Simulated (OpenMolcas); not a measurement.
# GeSiH6 (SMILES [SiH3][GeH3]), step by step

We compute the energy (HF/ANO-RCC-MB), then a single-point energy (CASSCF(2,2)/ANO-RCC-VDZP), then the energy along one coordinate (CASPT2(2,2)/ANO-RCC-VDZP), then the energy along one coordinate (SC-NEVPT2(2,2)/ANO-RCC-VDZP), then an energy scan (MC-PDFT[tPBE](2,2)/ANO-RCC-VDZP) of GeSiH6. 

Program for the calculation: OpenMolcas 26.06.

## 1. The structure to begin with

GeSiH6: 8 atoms, total charge 0, spin state singlet. As SMILES, `[SiH3][GeH3]`. The coordinates come from a PBE0-D4/def2-TZVP relaxation.

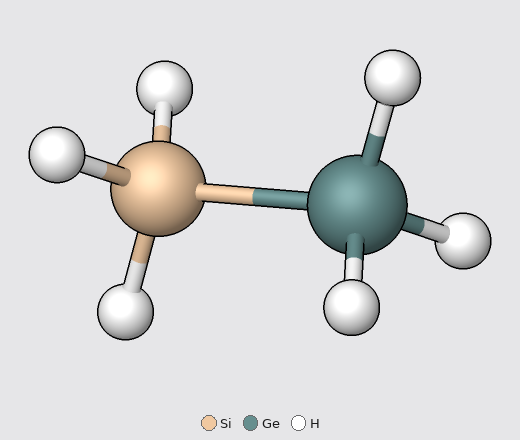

Viewed from a chosen angle; silicon light orange, germanium teal, hydrogen white.

## 2. The energy at HF/ANO-RCC-MB (DKH2) (run 1)

struct.xyz reads:

```xyz
8

Si    -0.516700     0.386500    -1.010200
Ge     0.529700    -0.393800     0.977400
H     -1.894900     0.857200    -0.710900
H     -0.590800    -0.708400    -2.013300
H      0.260800     1.514500    -1.587400
H      0.619100     0.733600     2.019400
H      1.954300    -0.890500     0.679100
H     -0.269300    -1.556200     1.590100
```

step1.inp reads:

```
>>> EXPORT MOLCAS_PRINT=2

&GATEWAY
  Coord
  struct.xyz
  Basis
  ANO-RCC-MB
  Group
  NoSym

&SEWARD

&SCF
  PrOrbitals
  0

&LOCALISATION
  Occupied
  Freeze
  Pipek-Mezey

&LOCALISATION
  FileOrb
  $Project.LocOrb
  Virtual
  Pipek-Mezey
```

Run with:

```bash
$ export MOLCAS_MEM=1860
$ pymolcas step1.inp > step1.log
```

What it wrote, shortened:

```text
--- Start Module: gateway ---
[...]
--- Stop Module: gateway /rc=_RC_ALL_IS_WELL_ ---
[...]
      Basis functions           33
[...]
       Convergence after   7 Iterations
[...]
::    Total SCF energy                              -2389.9150823843
[...]
      Total spin, S                                     0.0000000000
[...]
      Total electronic charge=   52.000000
      Total            charge=   -0.000000
[...]
      Dipole Moment (debye):
      Origin of the operator (angstrom)=    0.2296   -0.1700    0.4073
                   X=  9.4400E-03               Y= -7.8783E-03               Z=  1.8255E-02           Total=  2.2010E-02
      Quadrupole Moment (debye*angstrom):
[...]
--- Start Module: localisation ---
[...]
--- Stop Module: localisation /rc=_RC_ALL_IS_WELL_ ---
--- Start Module: localisation ---
[...]
--- Stop Module: localisation /rc=_RC_ALL_IS_WELL_ ---
[...]
```

Run time: 3.9 s. Hardware: 1 thread of Arm Neoverse V1, shared host; peak memory 0.41 GiB.

## 3. The energy at CASSCF(2,2)/ANO-RCC-VDZP (DKH2, RICD fitting) (run 2)

struct.xyz is that of step 2.

step2.inp reads:

```
>>> EXPORT MOLCAS_PRINT=2

&gateway
  coord = struct.xyz
  basis = ANO-RCC-MB
  group = NoSym

&seward

&rasscf
  fileorb = $CurrDir/step1.LocOrb
  spin = 1
  nactel = 2 0 0
  inactive = 25
  ras2 = 2
  orblisting = Nothing
>>> COPY $Project.RunFile RUNFIL1
>>> COPY $Project.RasOrb INPORB

&gateway
  coord = struct.xyz
  basis = ANO-RCC-VDZP
  group = NoSym
  ricd

&seward
>>> COPY $Project.RunFile RUNFIL2

&expbas

&rasscf
  fileorb = $Project.ExpOrb
  spin = 1
  nactel = 2 0 0
  inactive = 25
  ras2 = 2
  orblisting = Nothing
```

Run with:

```bash
$ export MOLCAS_MEM=1860
$ pymolcas step2.inp > step2.log
```

What it wrote, shortened:

```text
--- Start Module: gateway ---
[...]
      Basis functions           33
[...]
      Number of active orbitals                  2
[...]
      Spin quantum number                      0.0
[...]
      Active orbitals                            2
[...]
      Number of CSFs                             3
[...]
      Number of root(s) required                 1
[...]
      Convergence after  9 iterations
[...]
      printout of CI-coefficients larger than  0.05 for root  1
      energy=   -2389.922115
      conf/sym  11     Coeff  Weight
             1  20   0.99539 0.99080
             3  02  -0.09592 0.00920
      Natural orbitals and occupation numbers for root  1
      sym 1:   1.981600   0.018400
      ************************************************************************************************************************
      *                                                    Final results                                                     *
[...]
::    RASSCF root number  1 Total energy:  -2389.92211471
[...]
      Basis functions           75
[...]
      Convergence after 13 iterations
[...]
::    RASSCF root number  1 Total energy:  -2390.06057925
[...]
      Total electronic charge=   52.000000
      Total            charge=   -0.000000
[...]
```

Run time: 11 s. Hardware: 1 thread of Arm Neoverse V1, shared host; peak memory 0.41 GiB.

## 4. An energy scan at CASPT2(2,2)/ANO-RCC-VDZP (DKH2, RICD fitting, ipea shift 0.25 Eh, pt2 variant SS) (run 3)

step3.input reads:

```
>>> COPY $CurrDir/step2.RasOrb $Project.RasOrb
>>> ForEach K in (1, 2, 3, 4, 5, 6, 7, 8, 9)

&GATEWAY
 Coord = $CurrDir/point$K.xyz
 Basis = ANO-RCC-VDZP
 Group = NoSym
 RICD

&SEWARD

&RASSCF
 FileOrb = $Project.RasOrb
 Spin = 1
 Nactel = 2 0 0
 Inactive = 25
 Ras2 = 2
 OrbListing = Nothing

&CASPT2
 Imaginary = 0.2
 Frozen = 14
>>> EndDo
```

Run with:

```bash
$ export MOLCAS_MEM=1860
$ pymolcas step3.input > step3.log
```

What it wrote:

```text
--- Start Module: gateway ---

                                              &GATEWAY

                       available to each process: 1.9 GB of memory, 1 thread

++    Symmetry information:
      ---------------------

                    Character Table for C1

                             E
                    a        1  x, y, xy, Rz, z, xz, Ry, yz, Rx, I
--

++    Basis set information:
      ----------------------

      Basis set label: SI.ANO-RCC...4S3P1D.

      Electronic valence basis set:
      ------------------
      Associated Effective Charge  14.000000 au
      Associated Actual Charge     14.000000 au
      Nuclear Model: Point charge

      Shell  nPrim  nBasis  Cartesian Spherical Contaminant
         s      17       4        X
         p      12       3        X
         d       5       1                 X

      Basis set label: GE.ANO-RCC...5S4P2D.

      Electronic valence basis set:
      ------------------
      Associated Effective Charge  32.000000 au
      Associated Actual Charge     32.000000 au
      Nuclear Model: Point charge

      Shell  nPrim  nBasis  Cartesian Spherical Contaminant
         s      20       5        X
         p      17       4        X
         d      11       2                 X

      Basis set label: H.ANO-RCC...2S1P.

      Electronic valence basis set:
      ------------------
      Associated Effective Charge   1.000000 au
      Associated Actual Charge      1.000000 au
      Nuclear Model: Point charge

      Shell  nPrim  nBasis  Cartesian Spherical Contaminant
         s       8       2        X
         p       4       1        X
--

++    Molecular structure info:
      -------------------------

                    ************************************************
                    **** Cartesian Coordinates / bohr, angstrom ****
                    ************************************************

     Center  Label                x              y              z                     x              y              z
        1      SI1             -0.778594       0.582860      -1.533235             -0.412014       0.308436      -0.811353
        2      GE2              1.000988      -0.744174       1.847018              0.529700      -0.393800       0.977400
        3      H3              -3.383014       1.472354      -0.967640             -1.790214       0.779136      -0.512053
[... 4 lines of this table left out ...]
        8      H8              -0.508903      -2.940792       3.004854             -0.269300      -1.556200       1.590100

                    ***************************************
                    *    InterNuclear Distances / bohr    *
                    ***************************************

               1 SI1           2 GE2           3 H3            4 H4            5 H5            6 H6
    1 SI1      0.000000
    2 GE2      4.044013        0.000000
    3 H3       2.809645        5.661693        0.000000
    4 H4       2.809602        5.663035        4.569866        0.000000
    5 H5       2.809312        5.661130        4.569598        4.569816        0.000000
    6 H6       5.749590        2.905995        6.604619        8.068604        6.593071        0.000000
    7 H7       5.749968        2.906236        8.068027        6.596268        6.604356        4.711775
    8 H8       5.751791        2.906111        6.596747        6.608771        8.068754        4.711727

               7 H7            8 H8
    7 H7       0.000000
    8 H8       4.712006        0.000000

                    *******************************************
                    *    InterNuclear Distances / angstrom    *
                    *******************************************

               1 SI1           2 GE2           3 H3            4 H4            5 H5            6 H6
    1 SI1      0.000000
    2 GE2      2.140000        0.000000
    3 H3       1.486800        2.996039        0.000000
    4 H4       1.486777        2.996749        2.418269        0.000000
    5 H5       1.486624        2.995741        2.418127        2.418243        0.000000
    6 H6       3.042552        1.537786        3.495014        4.269721        3.488903        0.000000
    7 H7       3.042752        1.537914        4.269416        3.490595        3.494875        2.493364
    8 H8       3.043717        1.537848        3.490848        3.497211        4.269801        2.493339

               7 H7            8 H8
    7 H7       0.000000
    8 H8       2.493486        0.000000

                    **************************************
                    *    Valence Bond Angles / degree    *
                    **************************************
                          Atom centers                 Phi
                      3 H3       1 SI1      4 H4       108.83
                      3 H3       1 SI1      5 H5       108.83
                      4 H4       1 SI1      5 H5       108.84
                      6 H6       2 GE2      7 H7       108.32
                      6 H6       2 GE2      8 H8       108.32
                      7 H7       2 GE2      8 H8       108.33
--

            Nuclear Potential Energy            185.59709033 au

--- Stop Module: gateway /rc=_RC_ALL_IS_WELL_ ---
--- Module gateway spent 2 seconds ---

--- Start Module: seward ---

                                              &SEWARD

                       available to each process: 1.9 GB of memory, 1 thread

[... 133 lines left out ...]
      Convergence after 10 iterations
[... 12 lines left out ...]
      conf/sym  11     Coeff  Weight
[... 14 lines left out ...]
      RASSCF energy for state  1                  -2390.03976783
[... 42 lines left out ...]
      Dipole Moment (debye):
[... 119 lines left out ...]
      Imaginary shift                            0.20
[... 50 lines left out ...]
      Total energy:           -2390.4289939898
[... 288 lines left out ...]
                                         RASSCF iterations: Energy and convergence statistics
[... 22 lines left out ...]
      energy=   -2390.060581
[... 11 lines left out ...]
++    Final optimization conditions:
[... 17 lines left out ...]
      Von Neumann Entropy (Root   1) =  0.07039
[... 106 lines left out ...]
 ###    WARNING: User changed nr of frozen orbitals.                         ###
[... 88 lines left out ...]
      Reference energy:       -2390.0605814339
[... 219 lines left out ...]
      Nuclear repulsion energy =  162.28959168
[... 90 lines left out ...]
      printout of CI-coefficients larger than  0.05 for root  1
[... 9 lines left out ...]
      *                                                    Final results                                                     *
[... 19 lines left out ...]
::    RASSCF root number  1 Total energy:  -2390.05648956
[... 95 lines left out ...]
      Spin density orbitals for root   1 are written to the SPDORB.1 file
[... 97 lines left out ...]
  FINAL CASPT2 RESULT:
[... 28 lines left out ...]
::    CASPT2 Root  1     Total energy:  -2390.43535007
[... 280 lines left out ...]
      Note: transformation to natural orbitals
[... 8 lines left out ...]
      Natural orbitals and occupation numbers for root  1
[... 20 lines left out ...]
      Final state energy(ies):
[... 97 lines left out ...]
      Natural orbitals for root   1 are written to the RASORB.1 file
[... 72 lines left out ...]
 Compute H0 matrices for state    1
[... 33 lines left out ...]
      Reference weight:           0.90093
[... 291 lines left out ...]
      Convergence after 10 iterations
[... 12 lines left out ...]
      conf/sym  11     Coeff  Weight
[... 14 lines left out ...]
      RASSCF energy for state  1                  -2390.00196722
[... 42 lines left out ...]
      Dipole Moment (debye):
[... 117 lines left out ...]
      Imaginary shift                            0.20
[... 48 lines left out ...]
      Total energy:           -2390.3729857415
[... 281 lines left out ...]
                                         RASSCF iterations: Energy and convergence statistics
[... 22 lines left out ...]
      energy=   -2389.976854
[... 11 lines left out ...]
++    Final optimization conditions:
[... 17 lines left out ...]
      Von Neumann Entropy (Root   1) =  0.73463
[... 104 lines left out ...]
 ###    WARNING: User changed nr of frozen orbitals.                         ###
[... 85 lines left out ...]
      Reference energy:       -2389.9768538155
[... 220 lines left out ...]
      Nuclear repulsion energy =  113.27183409
[... 90 lines left out ...]
      printout of CI-coefficients larger than  0.05 for root  1
[... 9 lines left out ...]
      *                                                    Final results                                                     *
[... 19 lines left out ...]
::    RASSCF root number  1 Total energy:  -2389.96634002
[... 93 lines left out ...]
      Spin density orbitals for root   1 are written to the SPDORB.1 file
[... 95 lines left out ...]
  FINAL CASPT2 RESULT:
[... 30 lines left out ...]
::    CASPT2 Root  1     Total energy:  -2390.33287753
[... 282 lines left out ...]
      Note: transformation to natural orbitals
[... 8 lines left out ...]
      Natural orbitals and occupation numbers for root  1
[... 20 lines left out ...]
      Final state energy(ies):
[... 95 lines left out ...]
      Natural orbitals for root   1 are written to the RASORB.1 file
[... 72 lines left out ...]
 Compute H0 matrices for state    1
[... 31 lines left out ...]
      Reference weight:           0.90355
[... 296 lines left out ...]
      Convergence after  6 iterations
[... 12 lines left out ...]
      conf/sym  11     Coeff  Weight
[... 14 lines left out ...]
      RASSCF energy for state  1                  -2389.96365565
[... 42 lines left out ...]
      Dipole Moment (debye):
[... 43 lines left out ...]
      NBO located      0.998 non-bonded electrons on atom GE2
      NBO located      0.998 non-bonded electrons on atom GE2
      NBO located      1.002 non-bonded electrons on atom GE2
      NBO located      1.002 non-bonded electrons on atom GE2
      NBO located      0.999 non-bonded electrons on atom GE2
      NBO located      1.000 non-bonded electrons on atom GE2
      NBO located      1.000 non-bonded electrons on atom GE2
      NBO located      1.000 non-bonded electrons on atom GE2
      NBO located      1.000 non-bonded electrons on atom GE2
      NBO located      1.000 non-bonded electrons on atom GE2
      NBO located      1.000 non-bonded electrons on atom GE2
      NBO located      1.000 non-bonded electrons on atom GE2
      NBO located      1.000 non-bonded electrons on atom GE2
      The remaining    9.096 electrons are to be considered as diffuse
--

--

      Average orbitals are written to the RASORB file
      Natural orbitals for root   1 are written to the RASORB.1 file
      Spin density orbitals for root   1 are written to the SPDORB.1 file

--- Stop Module: rasscf /rc=_RC_ALL_IS_WELL_ ---
--- Module rasscf spent 1 second ---

--- Start Module: caspt2 ---

                                              &CASPT2

                       available to each process: 1.9 GB of memory, 1 thread

 ###############################################################################
 ###    WARNING: User changed nr of frozen orbitals.                         ###
 ###############################################################################

++    Wave function specifications:
      -----------------------------

      Number of closed shell electrons          22
      Number of electrons in active shells       2
      Max number of holes in RAS1 space          0
      Max number of electrons in RAS3 space      0
      Number of inactive orbitals               11
      Number of active orbitals                  2
      Number of secondary orbitals              48
      Spin quantum number                      0.0
      State symmetry                             1
      Number of CSFs                             3
      Number of CASSCF root(s) available         1
      CASPT2 state passed to geometry opt.       1
      A file JOBMIX will be created
      This is a CASSCF or RASSCF reference function
--

++    Orbital specifications:
      -----------------------

      Symmetry species                           1
                                                 a
      Frozen orbitals                           14
      Inactive orbitals                         11
      Active orbitals                            2
      Secondary orbitals                        48
      Deleted orbitals                           0
      Number of basis functions                 75
--

++    CASPT2 specifications:
      ----------------------

      Type of calculation                        SS-CASPT2
      Fock operator                              state-specific
      IPEA shift                                 0.25
      Real shift                                 0.00
      Imaginary shift                            0.20
      The input orbitals will be transformed to quasi-canonical
--

--------------------------------------------------------------------------------
 Estimated memory requirements:
  POLY3 :                   250070
  RHS:                      420116
  SIGMA :                   405232
  PRPCTL:                        0
 Available workspace:    232487836

++ CASPT2 computation for group   1

********************************************************************************
 Multi-State initialization phase begins for group   1
--------------------------------------------------------------------------------
********************************************************************************
 Compute H0 matrices for state    1
--------------------------------------------------------------------------------
--------------------------------------------------------------------------------
 H0 matrices have been computed.

********************************************************************************
  CASPT2 EQUATION SOLUTION
--------------------------------------------------------------------------------

  Total nr of CASPT2 parameters:
   Before reduction:      211565
   After  reduction:      205432

 Variance of |WF0>:       1.9514557320

 The contributions to the second order correlation energy in atomic units.
-----------------------------------------------------------------------------------------------------------------------------
  IT.      VJTU        VJTI        ATVX        AIVX        VJAI        BVAT        BJAT        BJAI        TOTAL       RNORM
-----------------------------------------------------------------------------------------------------------------------------
   1     0.000000   -0.000001    0.000000   -0.004506   -0.008666   -0.000006   -0.030228   -0.320236   -0.363643    0.000701
   2     0.000000   -0.000001    0.000000   -0.004532   -0.008668   -0.000006   -0.030240   -0.320245   -0.363691    0.000061
   3     0.000000   -0.000001    0.000000   -0.004532   -0.008668   -0.000006   -0.030239   -0.320244   -0.363690    0.000003
-----------------------------------------------------------------------------------------------------------------------------

  FINAL CASPT2 RESULT:

      Reference energy:       -2389.9636556532
      E2 (Non-variational):      -0.3636901743
      Shift correction:          -0.0018711431
      E2 (Variational):          -0.3655613174
      Total energy:           -2390.3292169706
      Residual norm:              0.0000001633
      Reference weight:           0.90366

      Contributions to the CASPT2 correlation energy
      Active & Virtual Only:         -0.0000058247
      One Inactive Excited:          -0.0347712152
      Two Inactive Excited:          -0.3289131345

++ Denominators, etc.
--------------------------------------------------------------------------------------------------------------
 Report on small energy denominators, large coefficients, and large energy contributions.
CASE  SYMM ACTIVE-MIX  NON-ACTIVE INDICES          DENOMINATOR     RHS VALUE       COEFFICIENT     CONTRIBUTION
AIVX     1  Mu1.0004  In1.021 Se1.036               1.16493791     -0.03286086      0.02762451     -0.00090776
BJAIP    1  Se1.033 In1.024 Se1.033 In1.024         1.31676417      0.03647135     -0.02707314     -0.00098739
BJAIP    1  Se1.037 In1.024 Se1.037 In1.024         1.69778330      0.04303389     -0.02500018     -0.00107585
[... 9 lines of this table left out ...]
BJAIM    1  Se1.072 In1.017 Se1.072 In1.019         8.71450435      0.22005218     -0.02523740     -0.00555355
--

   (Skipping property calculation,
    use PROP keyword to activate)
--

  Total CASPT2 energies:
::    CASPT2 Root  1     Total energy:  -2390.32921697

  A NEW JOBIPH FILE NAMED 'JOBMIX' IS PREPARED.
********************************************************************************
--- Stop Module: caspt2 /rc=_RC_ALL_IS_WELL_ ---

>>> END FOREACH

.##################.
.# Happy landing! #.
.##################.

    Timing: Wall=64.29 User=56.98 System=7.19
```

Run time: 65 s. Hardware: 1 thread of Arm Neoverse V1, shared host; peak memory 0.25 GiB.

The scan, from its lowest point:

```tsv
Ge2–Si1 (Å)	energy (kJ/mol)
2.140	38.7
2.378	0.0
2.616	22.0
2.972	92.2
3.448	185.7
4.042	258.7
4.756	291.0
5.707	299.3
7.134	300.6
```

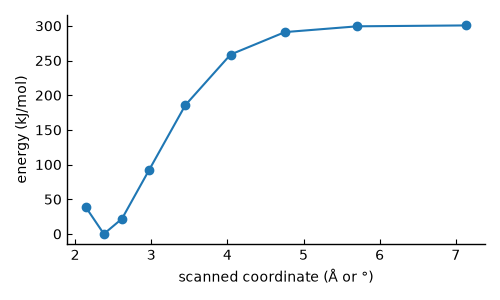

Energy along the scan.

[end of part 1 of 3]
